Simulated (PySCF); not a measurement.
# C₂H₉GeP: core binding energies at several levels of theory

Aim: compute the core binding energies of C₂H₉GeP (`[CH3][GeH]([CH3])[PH2]`) at several levels, and see how far they spread and what each costs.

Programs: PySCF 2.14.0, with density-fitted response routines of our own. Each step states its level of theory. These are calculated values for one molecule in the gas phase, unless marked as measured. Atoms count from 0, in the outputs and in this text.

## Step 1: The starting structure

13 atoms, charge 0, multiplicity 1; geometry from: GFN2-xTB. The atoms were then displaced at random by about 0.01 Å, so the start is not that level's minimum.

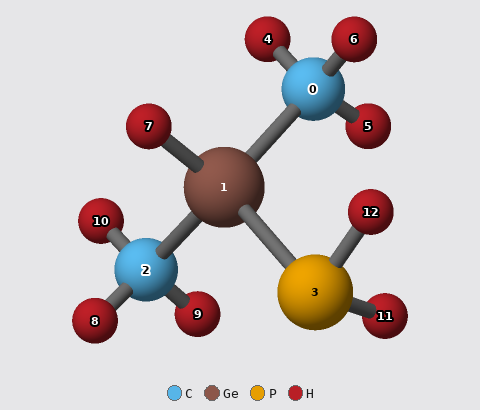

As it starts; carbon blue, germanium brown, phosphorus amber, hydrogen red, atoms numbered.

## Step 2: Geometry optimisation at PBE0-D3(BJ)/def2-SVP

Job settings and geometry (Å):

```
{"job": {"xc": "PBE0", "basis": "def2-SVP", "d3": "d3bj", "grid": 1, "shake": 0.01, "kind": "geom"}, "charge": 0, "multiplicity": 1}
C      0.176090     1.626810    -0.432790
Ge    -0.012850    -0.055320     0.580640
C     -1.570150    -1.104990    -0.090850
P      1.951520    -1.339660     0.532690
H     -0.763400     2.221380    -0.369160
H      0.337080     1.452560    -1.490810
H      0.983470     2.257860    -0.060030
H     -0.279260     0.315710     2.030120
H     -1.675640    -2.005160     0.520320
H     -1.405010    -1.389450    -1.110870
H     -2.475810    -0.528160    -0.005820
H      2.028280    -1.237260    -0.836780
H      2.711490    -0.231210     0.723020
```

Started as:

```console
$ OMP_NUM_THREADS=1 python probes_run.py task.json out
```

One launch serves the whole session: the jobs run in the order shown.

What it wrote:

```text
step   0  E = -2499.08212068  max force = 0.027717
step   1  E = -2499.08752498  max force = 0.010341
step   2  E = -2499.08834541  max force = 0.002683
step   3  E = -2499.08853952  max force = 0.001438
step   4  E = -2499.08859067  max force = 0.001091
step   5  E = -2499.08861146  max force = 0.000376
step   6  E = -2499.08861599  max force = 0.000246
optimisation converged
```

Wall time 47 s (1 thread of Arm Neoverse V1, shared host); peak memory 0.52 GiB.

Relaxation path:

| step | energy from step 0 (eV) | largest force component (eV/Å) |
| --- | --- | --- |
| 0 | 0.0000 | 1.4253 |
| 1 | -0.1471 | 0.5318 |
| 2 | -0.1694 | 0.1380 |
| 3 | -0.1747 | 0.0739 |
| 4 | -0.1761 | 0.0561 |
| 5 | -0.1766 | 0.0193 |
| 6 | -0.1767 | 0.0126 |

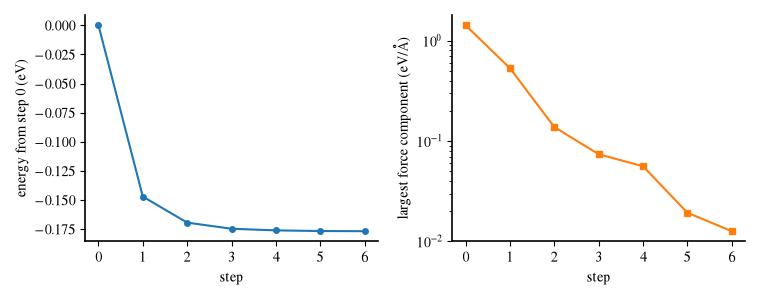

Energy and force, step by step.

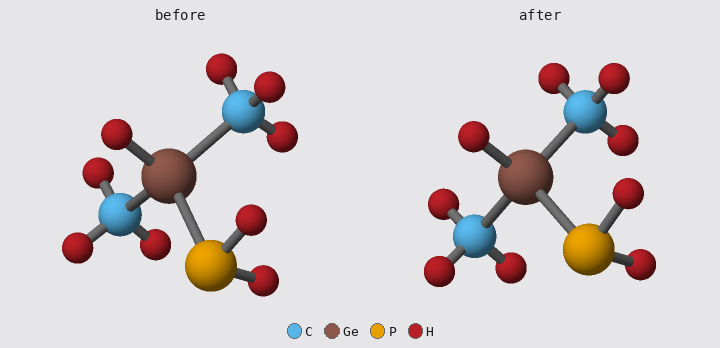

The geometry before (left) and after (right).

Close pairs (by a distance rule), those that changed most:

| bond | before (Å) | after (Å) | change (Å) |
| --- | --- | --- | --- |
| P3–H12 | 1.357 | 1.430 | +0.073 |
| P3–H11 | 1.375 | 1.431 | +0.056 |
| Ge1–C2 | 1.994 | 1.955 | -0.040 |
| C2–H9 | 1.072 | 1.100 | +0.028 |
| Ge1–H7 | 1.520 | 1.546 | +0.027 |
| C2–H10 | 1.077 | 1.100 | +0.023 |
| C0–Ge1 | 1.973 | 1.955 | -0.018 |
| C0–H5 | 1.084 | 1.100 | +0.016 |

The final coordinates are the input of the step that follows.

| at the end point | value |
| --- | --- |
| point group (found at 0.08 Å tolerance) | C1 |
| rotational constants (GHz, main isotopes) | 4.607, 2.487, 1.887 |
| dipole moment (D) | 1.64 |

## Step 3: Core holes by ΔSCF: SCAN, X2C

Job settings and geometry (Å):

```
{"job": {"kind": "xps"}, "charge": 0, "multiplicity": 1}
C     -0.288758     1.587189    -0.505701
Ge     0.006385    -0.000189     0.597283
C     -1.223680    -1.429958     0.084463
P      2.181613    -0.822688     0.402253
H     -1.320747     1.951060    -0.386176
H     -0.124524     1.344725    -1.566139
H      0.402442     2.393368    -0.220780
H     -0.195897     0.353340     2.089083
H     -1.086919    -2.307106     0.733157
H     -1.041504    -1.735035    -0.956757
H     -2.266001    -1.088540     0.170689
H      2.182512    -0.725663    -1.025679
H      2.787524     0.462418     0.567588
```

Method: delta-SCF UKS SCAN, pcX-2 on the ionised atom, pcseg-1 elsewhere, spin-free X2C.

What it wrote:

```text
ground state, core basis on atom 0 (C), 149 functions
  cycle   1  E = -2517.60289905  |g| = 5.26e-01
  cycle   2  E = -2517.54122742  |g| = 6.98e-01
  cycle   3  E = -2517.67701930  |g| = 5.24e-02
  cycle   4  E = -2517.67777100  |g| = 2.69e-02
  cycle   5  E = -2517.67801955  |g| = 6.86e-03
  cycle   6  E = -2517.67803089  |g| = 3.14e-03
  cycle   7  E = -2517.67803627  |g| = 7.99e-04
  cycle   8  E = -2517.67803602  |g| = 2.08e-04
  E(ground) = -2517.83446615 Eh
hole in C 1s of atom 0
  cycle   1  E = -2506.43785244  |g| = 1.51e+00
  cycle   2  E = -2505.64959736  |g| = 1.84e+00
  cycle   3  E = -2506.94154040  |g| = 3.73e-01
  cycle   4  E = -2506.98430924  |g| = 2.10e-01
  cycle   5  E = -2507.01636611  |g| = 4.57e-02
  cycle   6  E = -2507.01753756  |g| = 8.78e-03
  cycle   7  E = -2507.01758051  |g| = 5.67e-03
  cycle   8  E = -2507.01760405  |g| = 1.35e-03
  cycle   9  E = -2507.01760479  |g| = 8.32e-04
  cycle  10  E = -2507.01760526  |g| = 3.43e-04
  E(ion) = -2507.17306655 Eh   <S^2> = 0.7681   hole on atom = 1.000   binding energy = 290.111 eV
ground state, core basis on atom 3 (P), 160 functions
  cycle   1  E = -2517.79043616  |g| = 3.40e-01
  cycle   2  E = -2517.79017111  |g| = 4.30e-02
  cycle   3  E = -2517.78940682  |g| = 6.59e-02
  cycle   4  E = -2517.79081983  |g| = 4.48e-03
  cycle   5  E = -2517.79082439  |g| = 2.36e-03
  cycle   6  E = -2517.79082554  |g| = 1.74e-04
  E(ground) = -2517.91713316 Eh
hole in P 1s of atom 3
  cycle   1  E = -2437.64034685  |g| = 4.72e+00
  cycle   2  E = -2437.36214001  |g| = 2.31e+00
  cycle   3  E = -2437.77294966  |g| = 1.18e+00
  cycle   4  E = -2438.71776340  |g| = 3.56e-01
  cycle   5  E = -2438.78676415  |g| = 1.31e-01
  cycle   6  E = -2438.79559112  |g| = 4.61e-02
  cycle   7  E = -2438.79664243  |g| = 1.53e-02
  cycle   8  E = -2438.79676222  |g| = 6.41e-03
  cycle   9  E = -2438.79678464  |g| = 1.67e-03
  cycle  10  E = -2438.79678581  |g| = 4.70e-04
  E(ion) = -2438.92429584 Eh   <S^2> = 0.7520   hole on atom = 1.000   binding energy = 2149.505 eV
hole in P 2p of atom 3
  cycle   1  E = -2512.37804437  |g| = 1.38e+00
  cycle   2  E = -2512.16264230  |g| = 1.24e+00
  cycle   3  E = -2512.70093434  |g| = 3.23e-01
  cycle   4  E = -2512.76416439  |g| = 1.31e-01
  cycle   5  E = -2512.77304633  |g| = 4.53e-02
  cycle   6  E = -2512.77422150  |g| = 1.14e-02
  cycle   7  E = -2512.77429485  |g| = 5.09e-03
  cycle   8  E = -2512.77430730  |g| = 1.39e-03
  cycle   9  E = -2512.77430826  |g| = 8.59e-04
  cycle  10  E = -2512.77430827  |g| = 3.22e-04
  E(ion) = -2512.91166684 Eh   <S^2> = 0.7537   hole on atom = 1.002   binding energy = 136.206 eV
  2p3/2 = 135.974 eV   2p1/2 = 136.865 eV
```

Run time: 20 s. Hardware: 1 thread of Arm Neoverse V1, shared host; peak memory 0.49 GiB.

The holes in one table. −ε is the ground-state orbital energy:

| hole | stands for | environment | ΔSCF (eV; 2p as the shell's mean) | −ε (eV) | ⟨S²⟩ |
| --- | --- | --- | --- | --- | --- |
| C1s on C0 | C0, C2 | methyl carbon bonded to Ge | 290.11 | 273.5 | 0.768 |
| P1s on P3 | P3 | phosphorus bonded to Ge, 2 H | 2149.50 | 2092.5 | 0.752 |
| P2p on P3 | P3 | phosphorus bonded to Ge, 2 H | 136.27 | 125.5 | 0.754 |

Each hole run stands for the others of its class of like atoms.

With the spin-orbit splitting: P3 2p3/2 135.97, 2p1/2 136.87 eV. The table gives each 2p level as the mean over the whole 2p shell (two parts 2p3/2, one part 2p1/2), which differs a little from the single hole in the log.

## Step 4: Core-electron binding energies: B3LYP, X2C

Settings changed since step 3:

```diff
@@ -1,2 +1,2 @@
-{"job": {"kind": "xps"}, "charge": 0, "multiplicity": 1}
+{"job": {"kind": "xps", "xc": "B3LYP"}, "charge": 0, "multiplicity": 1}
 C     -0.288758     1.587189    -0.505701
```

Level: delta-SCF UKS B3LYP, pcX-2 on the ionised atom, pcseg-1 elsewhere, spin-free X2C.

What it wrote:

```text
ground state, core basis on atom 0 (C), 149 functions
  cycle   1  E = -2517.77040402  |g| = 4.41e-01
  cycle   2  E = -2517.74125955  |g| = 5.48e-01
  cycle   3  E = -2517.82169963  |g| = 3.47e-02
  cycle   4  E = -2517.82201916  |g| = 1.80e-02
  cycle   5  E = -2517.82213862  |g| = 2.57e-03
  cycle   6  E = -2517.82213982  |g| = 8.80e-04
  cycle   7  E = -2517.82214072  |g| = 2.32e-04
  E(ground) = -2517.82549532 Eh
hole in C 1s of atom 0
  cycle   1  E = -2506.58599647  |g| = 1.51e+00
  cycle   2  E = -2505.98796321  |g| = 1.77e+00
  cycle   3  E = -2507.11818246  |g| = 2.83e-01
  cycle   4  E = -2507.14931013  |g| = 1.13e-01
  cycle   5  E = -2507.15799030  |g| = 2.39e-02
  cycle   6  E = -2507.15834613  |g| = 3.77e-03
  cycle   7  E = -2507.15835560  |g| = 1.96e-03
  cycle   8  E = -2507.15835951  |g| = 7.90e-04
  cycle   9  E = -2507.15836046  |g| = 3.81e-04
  E(ion) = -2507.16169090 Eh   <S^2> = 0.7605   hole on atom = 1.000   binding energy = 290.177 eV
ground state, core basis on atom 3 (P), 160 functions
  cycle   1  E = -2517.91572034  |g| = 1.93e-01
  cycle   2  E = -2517.91582700  |g| = 3.36e-02
  cycle   3  E = -2517.91585589  |g| = 1.90e-02
  cycle   4  E = -2517.91590383  |g| = 5.46e-03
  cycle   5  E = -2517.91591477  |g| = 6.78e-04
  cycle   6  E = -2517.91591368  |g| = 9.47e-05
  E(ground) = -2517.91945019 Eh
hole in P 1s of atom 3
  cycle   1  E = -2437.83659088  |g| = 4.76e+00
  cycle   2  E = -2438.14549467  |g| = 2.10e+00
  cycle   3  E = -2438.69125942  |g| = 7.22e-01
  cycle   4  E = -2438.94177196  |g| = 2.70e-01
  cycle   5  E = -2438.98446308  |g| = 6.96e-02
  cycle   6  E = -2438.98687217  |g| = 1.64e-02
  cycle   7  E = -2438.98701291  |g| = 4.39e-03
  cycle   8  E = -2438.98702232  |g| = 7.73e-04
  cycle   9  E = -2438.98702193  |g| = 3.81e-04
  E(ion) = -2438.99051240 Eh   <S^2> = 0.7518   hole on atom = 1.000   binding energy = 2147.766 eV
hole in P 2p of atom 3
  cycle   1  E = -2512.52879726  |g| = 1.37e+00
  cycle   2  E = -2512.49072946  |g| = 1.12e+00
  cycle   3  E = -2512.89188741  |g| = 1.95e-01
  cycle   4  E = -2512.91232085  |g| = 9.02e-02
  cycle   5  E = -2512.91666344  |g| = 2.64e-02
  cycle   6  E = -2512.91705588  |g| = 2.93e-03
  cycle   7  E = -2512.91706126  |g| = 8.50e-04
  cycle   8  E = -2512.91705988  |g| = 4.39e-04
  E(ion) = -2512.92050965 Eh   <S^2> = 0.7525   hole on atom = 1.002   binding energy = 136.028 eV
  2p3/2 = 135.794 eV   2p1/2 = 136.679 eV
```

It took 26 s on 1 thread of Arm Neoverse V1, shared host; peak memory 0.63 GiB.

Binding energies by hole, beside the orbital energy of the ground state; the difference holds orbital relaxation and, for a density functional, its self-interaction error:

| hole | stands for | environment | ΔSCF (eV; 2p as the shell's mean) | −ε (eV) | ⟨S²⟩ |
| --- | --- | --- | --- | --- | --- |
| C1s on C0 | C0, C2 | methyl carbon bonded to Ge | 290.18 | 276.8 | 0.761 |
| P1s on P3 | P3 | phosphorus bonded to Ge, 2 H | 2147.77 | 2102.0 | 0.752 |
| P2p on P3 | P3 | phosphorus bonded to Ge, 2 H | 136.09 | 127.7 | 0.752 |

Each hole run stands for the others of its class of like atoms.

With the spin-orbit splitting: P3 2p3/2 135.79, 2p1/2 136.68 eV. The table gives each 2p level as the mean over the whole 2p shell (two parts 2p3/2, one part 2p1/2), which differs a little from the single hole in the log.

## Step 5: Core-electron binding energies: PBE0, X2C

Settings changed since step 4:

```diff
@@ -1,2 +1,2 @@
-{"job": {"kind": "xps", "xc": "B3LYP"}, "charge": 0, "multiplicity": 1}
+{"job": {"kind": "xps", "xc": "PBE0"}, "charge": 0, "multiplicity": 1}
 C     -0.288758     1.587189    -0.505701
```

Level: delta-SCF UKS PBE0, pcX-2 on the ionised atom, pcseg-1 elsewhere, spin-free X2C.

What it wrote:

```text
ground state, core basis on atom 0 (C), 149 functions
  cycle   1  E = -2517.20793728  |g| = 3.80e-01
  cycle   2  E = -2517.19758939  |g| = 4.29e-01
  cycle   3  E = -2517.24655613  |g| = 2.72e-02
  cycle   4  E = -2517.24674889  |g| = 1.44e-02
  cycle   5  E = -2517.24682502  |g| = 1.74e-03
  cycle   6  E = -2517.24682712  |g| = 6.95e-04
  cycle   7  E = -2517.24682394  |g| = 1.49e-04
  E(ground) = -2517.24946265 Eh
hole in C 1s of atom 0
  cycle   1  E = -2506.03045665  |g| = 1.51e+00
  cycle   2  E = -2505.59100049  |g| = 1.64e+00
  cycle   3  E = -2506.56746761  |g| = 2.66e-01
  cycle   4  E = -2506.59662500  |g| = 9.09e-02
  cycle   5  E = -2506.60209806  |g| = 2.02e-02
  cycle   6  E = -2506.60235320  |g| = 3.50e-03
  cycle   7  E = -2506.60236228  |g| = 1.91e-03
  cycle   8  E = -2506.60236569  |g| = 8.07e-04
  cycle   9  E = -2506.60236545  |g| = 3.44e-04
  E(ion) = -2506.60496965 Eh   <S^2> = 0.7639   hole on atom = 1.000   binding energy = 289.651 eV
ground state, core basis on atom 3 (P), 160 functions
  cycle   1  E = -2517.34032418  |g| = 2.42e-01
  cycle   2  E = -2517.34039027  |g| = 2.67e-02
  cycle   3  E = -2517.34037768  |g| = 2.07e-02
  cycle   4  E = -2517.34046740  |g| = 4.85e-03
  cycle   5  E = -2517.34047546  |g| = 4.21e-04
  E(ground) = -2517.34332384 Eh
hole in P 1s of atom 3
  cycle   1  E = -2437.28729853  |g| = 4.76e+00
  cycle   2  E = -2437.73468913  |g| = 1.96e+00
  cycle   3  E = -2438.23169125  |g| = 6.12e-01
  cycle   4  E = -2438.40827522  |g| = 2.18e-01
  cycle   5  E = -2438.43638946  |g| = 5.04e-02
  cycle   6  E = -2438.43765592  |g| = 1.10e-02
  cycle   7  E = -2438.43772361  |g| = 2.92e-03
  cycle   8  E = -2438.43772570  |g| = 5.31e-04
  cycle   9  E = -2438.43772649  |g| = 3.02e-04
  E(ion) = -2438.44054843 Eh   <S^2> = 0.7519   hole on atom = 1.000   binding energy = 2147.054 eV
hole in P 2p of atom 3
  cycle   1  E = -2511.96244573  |g| = 1.36e+00
  cycle   2  E = -2511.99884050  |g| = 1.03e+00
  cycle   3  E = -2512.33194159  |g| = 1.67e-01
  cycle   4  E = -2512.34704778  |g| = 7.44e-02
  cycle   5  E = -2512.35003826  |g| = 2.01e-02
  cycle   6  E = -2512.35026455  |g| = 2.38e-03
  cycle   7  E = -2512.35026645  |g| = 7.60e-04
  cycle   8  E = -2512.35026801  |g| = 3.54e-04
  E(ion) = -2512.35304692 Eh   <S^2> = 0.7529   hole on atom = 1.002   binding energy = 135.792 eV
  2p3/2 = 135.557 eV   2p1/2 = 136.439 eV
```

It took 25 s on 1 thread of Arm Neoverse V1, shared host; peak memory 0.63 GiB.

Binding energies by hole, beside the orbital energy of the ground state; the difference holds orbital relaxation and, for a density functional, its self-interaction error:

| hole | stands for | environment | ΔSCF (eV; 2p as the shell's mean) | −ε (eV) | ⟨S²⟩ |
| --- | --- | --- | --- | --- | --- |
| C1s on C0 | C0, C2 | methyl carbon bonded to Ge | 289.65 | 278.2 | 0.764 |
| P1s on P3 | P3 | phosphorus bonded to Ge, 2 H | 2147.05 | 2106.2 | 0.752 |
| P2p on P3 | P3 | phosphorus bonded to Ge, 2 H | 135.85 | 128.7 | 0.753 |

Each hole run stands for the others of its class of like atoms.

With the spin-orbit splitting: P3 2p3/2 135.56, 2p1/2 136.44 eV. The table gives each 2p level as the mean over the whole 2p shell (two parts 2p3/2, one part 2p1/2), which differs a little from the single hole in the log.

## Step 6: Core-electron binding energies: PBE, X2C

Settings changed since step 5:

```diff
@@ -1,2 +1,2 @@
-{"job": {"kind": "xps", "xc": "PBE0"}, "charge": 0, "multiplicity": 1}
+{"job": {"kind": "xps", "xc": "PBE"}, "charge": 0, "multiplicity": 1}
 C     -0.288758     1.587189    -0.505701
```

Level: delta-SCF UKS PBE, pcX-2 on the ionised atom, pcseg-1 elsewhere, spin-free X2C.

What it wrote:

```text
ground state, core basis on atom 0 (C), 149 functions
  cycle   1  E = -2517.06794791  |g| = 5.65e-01
  cycle   2  E = -2516.93571221  |g| = 8.76e-01
  cycle   3  E = -2517.15192824  |g| = 7.05e-02
  cycle   4  E = -2517.15340656  |g| = 3.16e-02
  cycle   5  E = -2517.15377822  |g| = 6.47e-03
  cycle   6  E = -2517.15379500  |g| = 1.99e-03
  cycle   7  E = -2517.15379705  |g| = 6.54e-04
  cycle   8  E = -2517.15379449  |g| = 2.27e-04
  E(ground) = -2517.15746898 Eh
hole in C 1s of atom 0
  cycle   1  E = -2505.94954376  |g| = 1.52e+00
  cycle   2  E = -2504.79564232  |g| = 2.08e+00
  cycle   3  E = -2506.42775804  |g| = 4.00e-01
  cycle   4  E = -2506.46854733  |g| = 2.64e-01
  cycle   5  E = -2506.52131697  |g| = 5.18e-02
  cycle   6  E = -2506.52298825  |g| = 9.99e-03
  cycle   7  E = -2506.52305093  |g| = 4.28e-03
  cycle   8  E = -2506.52306201  |g| = 9.78e-04
  cycle   9  E = -2506.52306454  |g| = 4.13e-04
  E(ion) = -2506.52669820 Eh   <S^2> = 0.7613   hole on atom = 1.000   binding energy = 289.278 eV
ground state, core basis on atom 3 (P), 160 functions
  cycle   1  E = -2517.24802881  |g| = 3.10e-01
  cycle   2  E = -2517.24809834  |g| = 3.96e-02
  cycle   3  E = -2517.24801191  |g| = 3.33e-02
  cycle   4  E = -2517.24820169  |g| = 1.18e-02
  cycle   5  E = -2517.24824801  |g| = 1.57e-03
  cycle   6  E = -2517.24824692  |g| = 2.58e-04
  E(ground) = -2517.25218837 Eh
hole in P 1s of atom 3
  cycle   1  E = -2437.23339532  |g| = 4.79e+00
  cycle   2  E = -2435.53167346  |g| = 2.74e+00
  cycle   3  E = -2432.47641383  |g| = 2.37e+00
  cycle   4  E = -2438.33998003  |g| = 2.94e-01
  cycle   5  E = -2438.35780868  |g| = 2.44e-01
  cycle   6  E = -2438.39048057  |g| = 4.36e-02
  cycle   7  E = -2438.39163649  |g| = 1.63e-02
  cycle   8  E = -2438.39176719  |g| = 7.23e-03
  cycle   9  E = -2438.39179617  |g| = 1.94e-03
  cycle  10  E = -2438.39179848  |g| = 2.69e-04
  E(ion) = -2438.39569395 Eh   <S^2> = 0.7514   hole on atom = 1.000   binding energy = 2145.795 eV
hole in P 2p of atom 3
  cycle   1  E = -2511.88189277  |g| = 1.38e+00
  cycle   2  E = -2511.16662784  |g| = 1.57e+00
  cycle   3  E = -2512.11707907  |g| = 4.62e-01
  cycle   4  E = -2512.25014149  |g| = 1.97e-01
  cycle   5  E = -2512.26759031  |g| = 8.18e-02
  cycle   6  E = -2512.27175339  |g| = 1.14e-02
  cycle   7  E = -2512.27184040  |g| = 4.53e-03
  cycle   8  E = -2512.27185137  |g| = 1.18e-03
  cycle   9  E = -2512.27185297  |g| = 4.40e-04
  E(ion) = -2512.27569020 Eh   <S^2> = 0.7517   hole on atom = 1.002   binding energy = 135.417 eV
  2p3/2 = 135.190 eV   2p1/2 = 136.082 eV
```

It took 12 s on 1 thread of Arm Neoverse V1, shared host; peak memory 0.49 GiB.

Binding energies by hole, beside the orbital energy of the ground state; the difference holds orbital relaxation and, for a density functional, its self-interaction error:

| hole | stands for | environment | ΔSCF (eV; 2p as the shell's mean) | −ε (eV) | ⟨S²⟩ |
| --- | --- | --- | --- | --- | --- |
| C1s on C0 | C0, C2 | methyl carbon bonded to Ge | 289.28 | 269.0 | 0.761 |
| P1s on P3 | P3 | phosphorus bonded to Ge, 2 H | 2145.79 | 2081.2 | 0.751 |
| P2p on P3 | P3 | phosphorus bonded to Ge, 2 H | 135.49 | 122.6 | 0.752 |

Each hole run stands for the others of its class of like atoms.

With the spin-orbit splitting: P3 2p3/2 135.19, 2p1/2 136.08 eV. The table gives each 2p level as the mean over the whole 2p shell (two parts 2p3/2, one part 2p1/2), which differs a little from the single hole in the log.

## Step 7: X-ray photoelectron lines: HF, X2C

Settings changed since step 6:

```diff
@@ -1,2 +1,2 @@
-{"job": {"kind": "xps", "xc": "PBE"}, "charge": 0, "multiplicity": 1}
+{"job": {"kind": "xps", "xc": "HF"}, "charge": 0, "multiplicity": 1}
 C     -0.288758     1.587189    -0.505701
```

Level: delta-SCF UKS HF, pcX-2 on the ionised atom, pcseg-1 elsewhere, spin-free X2C.

What it wrote:

```text
ground state, core basis on atom 0 (C), 149 functions
  cycle   1  E = -2514.74708578  |g| = 2.93e-01
  cycle   2  E = -2514.78499913  |g| = 8.35e-02
  cycle   3  E = -2514.78836034  |g| = 2.69e-02
  cycle   4  E = -2514.78868752  |g| = 5.45e-03
  cycle   5  E = -2514.78870909  |g| = 1.73e-03
  cycle   6  E = -2514.78871161  |g| = 4.93e-04
  E(ground) = -2514.78871161 Eh
hole in C 1s of atom 0
  cycle   1  E = -2503.56217784  |g| = 1.49e+00
  cycle   2  E = -2503.91212042  |g| = 7.99e-01
  cycle   3  E = -2504.12696472  |g| = 1.03e-01
  cycle   4  E = -2504.13173942  |g| = 2.13e-02
  cycle   5  E = -2504.13236198  |g| = 1.33e-02
  cycle   6  E = -2504.13272900  |g| = 6.57e-03
  cycle   7  E = -2504.13283315  |g| = 2.17e-03
  cycle   8  E = -2504.13284368  |g| = 6.11e-04
  cycle   9  E = -2504.13284433  |g| = 2.14e-04
  E(ion) = -2504.13284433 Eh   <S^2> = 0.7875   hole on atom = 1.000   binding energy = 289.961 eV
ground state, core basis on atom 3 (P), 160 functions
  cycle   1  E = -2514.88230084  |g| = 8.45e-02
  cycle   2  E = -2514.88248775  |g| = 8.30e-03
  cycle   3  E = -2514.88250031  |g| = 2.84e-03
  cycle   4  E = -2514.88250268  |g| = 7.71e-04
  cycle   5  E = -2514.88250305  |g| = 2.21e-04
  E(ground) = -2514.88250305 Eh
hole in P 1s of atom 3
  cycle   1  E = -2434.72926798  |g| = 4.68e+00
  cycle   2  E = -2435.72182543  |g| = 1.09e+00
  cycle   3  E = -2435.85073813  |g| = 1.11e-01
  cycle   4  E = -2435.85444940  |g| = 2.14e-02
  cycle   5  E = -2435.85469175  |g| = 5.49e-03
  cycle   6  E = -2435.85473278  |g| = 2.86e-03
  cycle   7  E = -2435.85474888  |g| = 1.64e-03
  cycle   8  E = -2435.85475781  |g| = 7.72e-04
  cycle   9  E = -2435.85476000  |g| = 2.79e-04
  E(ion) = -2435.85476000 Eh   <S^2> = 0.7552   hole on atom = 1.000   binding energy = 2150.454 eV
hole in P 2p of atom 3
  cycle   1  E = -2509.51444894  |g| = 1.34e+00
  cycle   2  E = -2509.84686319  |g| = 4.82e-01
  cycle   3  E = -2509.89446759  |g| = 3.04e-02
  cycle   4  E = -2509.89512739  |g| = 1.25e-02
  cycle   5  E = -2509.89527121  |g| = 5.50e-03
  cycle   6  E = -2509.89532701  |g| = 2.67e-03
  cycle   7  E = -2509.89534364  |g| = 1.41e-03
  cycle   8  E = -2509.89534996  |g| = 6.85e-04
  cycle   9  E = -2509.89535159  |g| = 2.39e-04
  E(ion) = -2509.89535159 Eh   <S^2> = 0.7609   hole on atom = 1.002   binding energy = 135.707 eV
  2p3/2 = 135.435 eV   2p1/2 = 136.287 eV
```

Run time: 16 s. Hardware: 1 thread of Arm Neoverse V1, shared host; peak memory 0.53 GiB.

Binding energies by hole, beside the orbital energy of the ground state; the difference holds orbital relaxation and, for a density functional, its self-interaction error:

| hole | stands for | environment | ΔSCF (eV; 2p as the shell's mean) | −ε (eV) | ⟨S²⟩ |
| --- | --- | --- | --- | --- | --- |
| C1s on C0 | C0, C2 | methyl carbon bonded to Ge | 289.96 | 305.5 | 0.788 |
| P1s on P3 | P3 | phosphorus bonded to Ge, 2 H | 2150.45 | 2181.1 | 0.755 |
| P2p on P3 | P3 | phosphorus bonded to Ge, 2 H | 135.72 | 146.1 | 0.761 |

Each hole run stands for the others of its class of like atoms.

With the spin-orbit splitting: P3 2p3/2 135.44, 2p1/2 136.29 eV. The table gives each 2p level as the mean over the whole 2p shell (two parts 2p3/2, one part 2p1/2), which differs a little from the single hole in the log.

[end of part 1 of 2]
